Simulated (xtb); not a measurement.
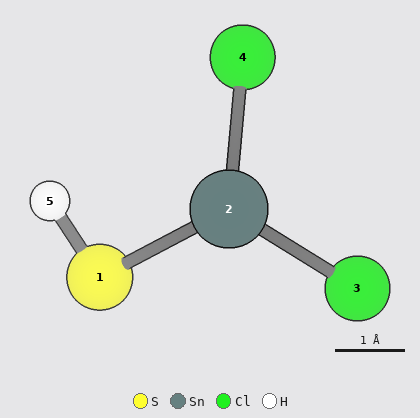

*The structure (ball-and-stick view, seen on its broad side; atoms are numbered from 1 in the order of the input). Sticks mark near contacts.*

Bond lengths as drawn: Cl–Sn 2.34 to 2.35 Å, H–S 1.35 Å and S–Sn 2.42 Å.

# Run report: SnHSCl$_{2}$, property calculation

- system: SnHSCl$_{2}$, multiplicity 2
- method: GFN1-xTB, GBSA solvent acetonitrile (xtb 6.7.1)

The geometry comes from this level: PBE0-D4/def2-TZVP.

**What the program printed**
```
* xtb version 6.7.1
   ID    Z sym.   atoms
    1   16 S      1
    2   50 Sn     2
    3   17 Cl     3, 4
    4    1 H      5

           -------------------------------------------------
          |                Calculation Setup                |
           -------------------------------------------------

          program call               : xtb struc.xyz -u 1 --norestart --gfn1 --lmo --gbsa acetonitrile
          coordinate file            : struc.xyz
          omp threads                :                     1

########################################################################
[WARNING] Please study the warnings concerning your input carefully
-1- prog_main_parseArguments: The use of '--gfn1' is discouraged, please use '--gfn 1' next time
########################################################################

           -------------------------------------------------
          |                 G F N 1 - x T B                 |
           -------------------------------------------------

      * Hamiltonian:
        H0-scaling (s, p, d)           1.850000    2.250000    2.000000
        zeta-weighting                 0.000000
      * Dispersion:
        s8                             2.400000
        a1                             0.630000
        a2                             5.000000
        s9                             0.000000
      * Repulsion:
        kExp                           1.500000
        rExp                           1.000000
      * Coulomb:
        alpha                          2.000000
        third order                    atomic
        anisotropic                    false
      * Halogen bond correction:
        rad-scale                      1.300000
        damping                        0.440000

      * Solvation model:               GBSA
        Solvent                        acetonitrile
        Parameter file                 internal GFN1-xTB/GBSA
        Dielectric constant                3.7500E+01
        Reference state                gsolv [1 M gas/solution]
        Free energy shift                  4.2202E-03 Eh       2.6482E+00 kcal/mol
        Temperature                        2.9815E+02 K
        Density                            7.8600E-01 kg/L
        Solvent mass                       4.1050E+01 g/mol
        Interaction kernel             Still
        Born radius scaling (c1)           1.4775E+00
        Born radii integrator          GBOBC
        Born offset                        1.6583E-02 a0       3.1337E-02 AA
        H-bond correction              true
        Ion screening                  false
        Surface tension                    1.0000E-05 Eh       1.5569E+01 dyn/cm
        Grid points                               230 per atom

          ...................................................
          :                      SETUP                      :
          :.................................................:
          :  # basis functions                  42          :
          :  # atomic orbitals                  38          :
          :  # shells                           14          :
          :  # electrons                        25          :
          :  # halogen bonds                     2          :
          :  max. iterations                   250          :
          :  Hamiltonian                  GFN1-xTB          :
          :  restarted?                      false          :
          :  GBSA solvation                   true          :
          :  PC potential                    false          :
          :  electronic temp.          300.0000000     K    :
          :  accuracy                    1.0000000          :
          :  -> integral cutoff          0.2500000E+02      :
          :  -> integral neglect         0.1000000E-07      :
          :  -> SCF convergence          0.1000000E-05 Eh   :
          :  -> wf. convergence          0.2000000E-04 e    :
          :  Broyden damping             0.4000000          :
          :  net charge                          0          :
          :  unpaired electrons                  1          :
          ...................................................

 iter      E             dE          RMSdq      gap      omega  full diag
   1    -15.2782579 -0.152783E+02  0.345E+00    5.10       0.0  T
   2    -15.3242459 -0.459880E-01  0.318E+00    5.98       1.0  T
   3    -15.3366171 -0.123711E-01  0.190E+00    5.88       1.0  T
   4    -15.3369173 -0.300279E-03  0.342E-01    5.88       1.0  T
   5    -15.3369675 -0.501856E-04  0.151E-02    5.86       3.0  T
   6    -15.3369680 -0.461255E-06  0.285E-03    5.86      15.7  T
   7    -15.3369680 -0.872069E-08  0.101E-03    5.86      44.1  T
   8    -15.3369680 -0.166368E-08  0.896E-05    5.86     499.3  T
   9    -15.3369680 -0.480505E-11  0.443E-06    5.86   10088.8  T

   *** convergence criteria satisfied after 9 iterations ***

         #    Occupation            Energy/Eh            Energy/eV
      -------------------------------------------------------------
         1        2.0000           -0.9673807             -26.3238
       ...           ...                  ...                  ...
         7        2.0000           -0.4958977             -13.4941
         8        2.0000           -0.4883302             -13.2881
         9        2.0000           -0.4777698             -13.0008
        10        2.0000           -0.4734022             -12.8819
        11        2.0000           -0.4716931             -12.8354
        12        2.0000           -0.4417269             -12.0200
        13        1.0000           -0.4093448             -11.1388 (HOMO)
        14                         -0.1939686              -5.2782 (LUMO)
        15                         -0.1909814              -5.1969
        16                         -0.1834804              -4.9928
        17                         -0.1587781              -4.3206
        18                         -0.0827124              -2.2507
       ...                                ...                  ...
        38                          0.6818627              18.5544
      -------------------------------------------------------------
                  HL-Gap            0.2153762 Eh            5.8607 eV
             Fermi-level           -0.3635963 Eh           -9.8940 eV

 localization/xTB-IFF output generation
 averaging CT terms over            1  occ. levels
 averaging CT terms over            2  virt. levels
 dipole moment from electron density (au)
     X       Y       Z
   0.2104   1.4751  -1.2837  total (Debye):    4.999
cpu  time for init local
 initialization of trafo matrix to unity
iteration     50  convergence  0.12858866D-02
iteration    100  convergence  0.31017432D-04

 converged in    148 iterations, threshold :   0.94251488D-06
 lmo centers(Z=2) and atoms on file <lmocent.coord>
 LMO Fii/eV  ncent    charge center   contributions...
    1 LP    -22.66   1.03   2.21825  -0.66671  -2.14502    2  Sn:  0.98
    2 sigma -16.42   1.95  -1.08919   3.36389  -0.12248    1  S :  0.59    5  H :  0.41
    3 LP    -16.40   1.06   1.99859  -3.06307   4.05274    3  Cl:  0.97
    4 LP    -16.35   1.06  -3.57245  -3.28357  -0.26758    4  Cl:  0.97
    5 LP    -16.24   1.07  -1.13654   2.99637   2.81753    1  S :  0.97
    6 LP    -16.13   1.08   3.62976  -4.61603   1.45228    3  Cl:  0.96
    7 LP    -16.12   1.08   4.79746  -1.63081   2.68104    3  Cl:  0.96
    8 LP    -16.09   1.08  -1.42161  -4.76345  -2.49601    4  Cl:  0.96
    9 LP    -16.07   1.08  -3.00872  -1.83849  -3.32953    4  Cl:  0.96
   10 sigma -15.96   1.47   2.68392  -2.42292   1.85141    3  Cl:  0.80    2  Sn:  0.20
   11 sigma -15.92   1.46  -1.64065  -2.58578  -1.49409    4  Cl:  0.80    2  Sn:  0.20
   12 LP    -15.89   1.08   1.74769   4.42683   0.09697    1  S :  0.96
   13 sigma -15.15   1.56   0.24694   2.12898   0.57861    1  S :  0.76    2  Sn:  0.24
 files:
 coordprot.0/xtbscreen.xyz/xtblmoinfo/lmocent.coord
 with protonation site input, xtbdock and
 LMO center info written

 SCC (total)                   0 d,  0 h,  0 min,  0.009 sec
 SCC setup                      ...        0 min,  0.000 sec (  1.519%)
 Dispersion                     ...        0 min,  0.000 sec (  0.130%)
 classical contributions        ...        0 min,  0.000 sec (  0.128%)
 integral evaluation            ...        0 min,  0.002 sec ( 17.211%)
 iterations                     ...        0 min,  0.002 sec ( 18.552%)
 molecular gradient             ...        0 min,  0.002 sec ( 26.004%)
 printout                       ...        0 min,  0.003 sec ( 36.383%)

         :::::::::::::::::::::::::::::::::::::::::::::::::::::
         ::                     SUMMARY                     ::
         :::::::::::::::::::::::::::::::::::::::::::::::::::::
         :: total energy             -15.320271703604 Eh    ::
         :: total w/o Gsasa/hb       -15.314251500572 Eh    ::
         :: gradient norm              0.038741882018 Eh/a0 ::
         :: HOMO-LUMO gap              5.860684371118 eV    ::
         ::.................................................::
         :: SCC energy               -15.336967986867 Eh    ::
         :: -> electrostatic           0.011552155956 Eh    ::
         :: -> Gsolv                  -0.011862575757 Eh    ::
         ::    -> Gelec               -0.005842372725 Eh    ::
         ::    -> Gsasa               -0.009929268237 Eh    ::
         ::    -> Ghb                 -0.000311122056 Eh    ::
         ::    -> Gshift               0.004220187262 Eh    ::
         :: repulsion energy           0.019287832701 Eh    ::
         :: dispersion energy         -0.002591549437 Eh    ::
         :: halogen bond corr.         0.000000000000 Eh    ::
         :: add. restraining           0.000000000000 Eh    ::
         :: total charge              -0.000000000000 e     ::
         :::::::::::::::::::::::::::::::::::::::::::::::::::::

           -------------------------------------------------
          |                Property Printout                |
           -------------------------------------------------

    * Orbital Energies and Occupations

         #    Occupation            Energy/Eh            Energy/eV
      -------------------------------------------------------------
         1        2.0000           -0.9673807             -26.3238
         2        2.0000           -0.9013277             -24.5264
         3        2.0000           -0.8861506             -24.1134
         4        2.0000           -0.8632128             -23.4892
         5        2.0000           -0.5392070             -14.6726
         6        2.0000           -0.5006632             -13.6237
         7        2.0000           -0.4958977             -13.4941
         8        2.0000           -0.4883302             -13.2881
         9        2.0000           -0.4777698             -13.0008
        10        2.0000           -0.4734022             -12.8819
        11        2.0000           -0.4716931             -12.8354
        12        2.0000           -0.4417269             -12.0200
        13        1.0000           -0.4093448             -11.1388 (HOMO)
        14                         -0.1939686              -5.2782 (LUMO)
        15                         -0.1909814              -5.1969
        16                         -0.1834804              -4.9928
        17                         -0.1587781              -4.3206
        18                         -0.0827124              -2.2507
        19                         -0.0617882              -1.6813
        20                         -0.0586128              -1.5949
        21                         -0.0498083              -1.3554
        22                         -0.0481601              -1.3105
        23                         -0.0420923              -1.1454
        24                         -0.0401565              -1.0927
       ...                                ...                  ...
        38                          0.6818627              18.5544
      -------------------------------------------------------------
                  HL-Gap            0.2153762 Eh            5.8607 eV
             Fermi-level           -0.3635963 Eh           -9.8940 eV

  Mulliken/CM5 charges         n(s)   n(p)   n(d)
     1S    -0.13912 -0.22188   1.949  4.195 -0.005
     2Sn    0.39957  0.42632   1.964  1.253  0.383
     3Cl   -0.22158 -0.22738   1.943  5.280 -0.002
     4Cl   -0.21948 -0.22538   1.945  5.277 -0.003
     5H     0.18060  0.24831   0.819  0.000  0.000

Wiberg/Mayer (AO) data.
largest (>0.10) Wiberg bond orders for each atom

 ---------------------------------------------------------------------------
     #   Z sym  total        # sym  WBO       # sym  WBO       # sym  WBO
 ---------------------------------------------------------------------------
     1  16 S    1.610 --     5 H    0.962     2 Sn   0.602
     2  50 Sn   2.552 --     3 Cl   0.977     4 Cl   0.959     1 S    0.602
     3  17 Cl   1.032 --     2 Sn   0.977
     4  17 Cl   1.017 --     2 Sn   0.959
     5   1 H    0.984 --     1 S    0.962
 ---------------------------------------------------------------------------

Topologies differ in total number of bonds
Writing topology from bond orders to xtbtopo.mol

 dipole moment from electron density (au)
     X       Y       Z
   0.2104   1.4751  -1.2837  total (Debye):    4.999

           -------------------------------------------------
          | TOTAL ENERGY              -15.320271703604 Eh   |
          | GRADIENT NORM               0.038741882018 Eh/α |
          | HOMO-LUMO GAP               5.860684371118 eV   |
           -------------------------------------------------

------------------------------------------------------------------------
------------------------------------------------------------------------
 total:
 *  cpu-time:     0 d,  0 h,  0 min,  0.014 sec
 * ratio c/w:     1.000 speedup
 SCF:
 *  cpu-time:     0 d,  0 h,  0 min,  0.009 sec
 * ratio c/w:     1.000 speedup
```

**Standard error**
```
normal termination of xtb
```

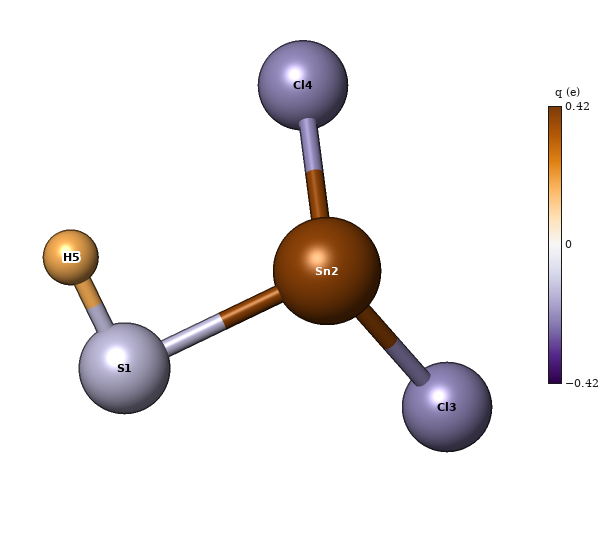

*Mulliken charges, as the colour of each atom (ball-and-stick view, seen at a tilt; atoms are numbered from 1 in the order of the input).*

By element: S −0.14, Sn +0.40, Cl −0.22 and H +0.18 e.

This output came from the following input.

**Input (struc.xyz)**
```
5
start
S     -0.04010     1.71110     0.47770
Sn     0.64860    -0.42730    -0.41730
Cl     1.70780    -1.54620     1.34090
Cl    -1.27880    -1.64500    -0.97250
H     -0.98760     1.83370    -0.47020
```

Command:
```bash
xtb struc.xyz -u 1 --norestart --gfn1 --lmo --gbsa acetonitrile > xtb.out
```

**Results in brief**

| quantity | value |
| --- | --- |
| outcome | converged |
| electrons treated | 25 |
| total energy | −15.320272 hartree |
| dispersion energy | −0.002592 hartree |
| solvation energy | −0.011863 hartree |
| basis functions | 42 |
| dipole moment | 5.00 D |
| hardware | 1 thread of Intel Xeon (Granite Rapids), 16 GiB of memory available, shared host |
| peak memory | 0.068 GiB |
